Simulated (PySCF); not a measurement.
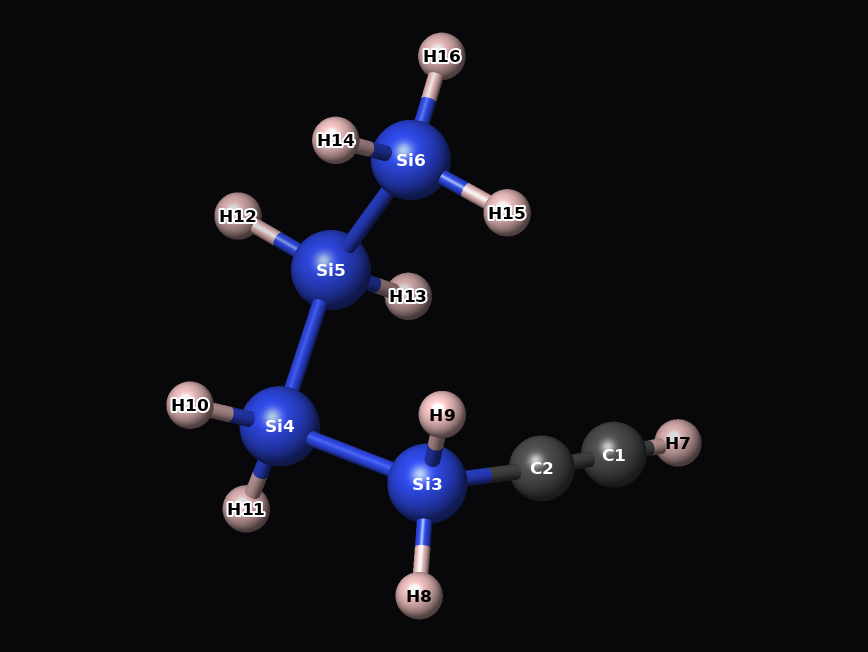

The computed structure is the end point of a PBE0-D3(BJ)/def2-SVP optimisation. No frequency run is at hand to confirm it as a minimum. Method: delta-SCF UKS SCAN, pcX-2 on the ionised atom, pcseg-1 elsewhere, spin-free X2C (PySCF 2.14.0).

Give the core-electron binding energies (to vacuum; p and d levels without spin–orbit splitting) of C1 1s, C2 1s, Si3 1s, Si3 2p, Si4 1s, Si4 2p, Si5 1s, Si5 2p, Si6 1s, Si6 2p.

```tsv
atom	level	binding energy (eV)
C1	1s	290.3
C2	1s	290.2
Si3	1s	1846.5
Si3	2p	106.9
Si4	1s	1845.8
Si4	2p	106.3
Si5	1s	1845.8
Si5	2p	106.3
Si6	1s	1846.1
Si6	2p	106.6
```

The PySCF run behind this (16 atoms in its input) took 2.4 min on one thread (processor not recorded).
